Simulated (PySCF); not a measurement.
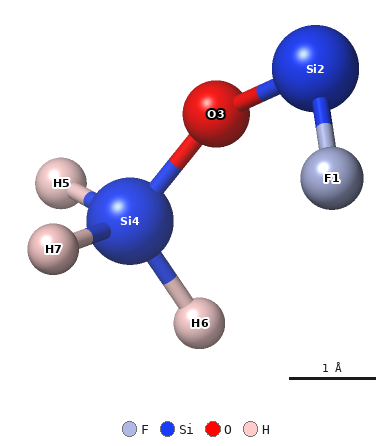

Fig. 1: The structure (ball-and-stick view, seen at a tilt; atoms are numbered from 1 in the order of the input). Bond lengths as drawn: F–Si 1.62 Å, H–Si 1.48 Å and O–Si 1.63 to 1.66 Å.

# Single-point calculation, with input and output: Si2H3OF

The run: single-point calculation of Si2H3OF, SMILES F[Si]O[SiH3]. Method and program: B3PW91/def2-SVP, RKS, dispersion D4 (PySCF 2.14.0).

The geometry comes from this level: PBE0-D4/def2-TZVP.

## Log
```
converged SCF energy = -755.510446065508
Final energy -755.5104460655081
```

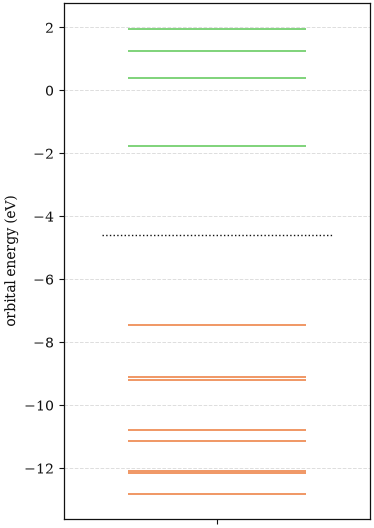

Fig. 2: Orbital energies near the frontier; the dotted line parts filled from empty levels, and levels within 0.02 eV of each other stand side by side. Highest filled −7.44 eV, lowest empty −1.76 eV, 5.68 eV apart.

This output came from the following input.

## Input file (input.py)
```python
from pyscf import gto, dft
from pyscf import df

mol = gto.Mole()
mol.atom = 'mol.xyz'
mol.verbose = 3
mol.max_memory = 1860
mol.spin = 0
mol.basis = 'def2-svp'
mol.build()

mf = dft.RKS(mol)
mf.xc = 'b3pw91'
mf = mf.density_fit(auxbasis=df.aug_etb(mol, beta=2.0))
mf.disp = 'd4'
mf.kernel()

e_tot = mf.e_tot
print('Final energy', e_tot)
```

## File mol.xyz
```
7
FH3OSi2
F      0.639300    -1.829500     1.608700
Si    -0.428700    -2.165500     0.441500
O     -0.538300    -0.736500    -0.334600
Si    -0.025600     0.837100    -0.406700
H     -0.705100     1.480700    -1.555500
H     -0.385700     1.537800     0.850000
H      1.444000     0.875800    -0.603300
```

Launched with:
```bash
OMP_NUM_THREADS=1 python input.py
```

## Summary

| quantity | value |
| --- | --- |
| outcome | converged |
| total energy | −755.510446 hartree |
| dispersion energy | −0.008202 hartree |
| basis functions | 79 |
| HOMO | −7.44 eV |
| LUMO | −1.76 eV |
| dipole moment | 1.00 D |
| hardware | 1 thread of Arm Neoverse V1, 24 GiB of memory available, shared host |
| wall time | 6.6 s |
| peak memory | 0.37 GiB |
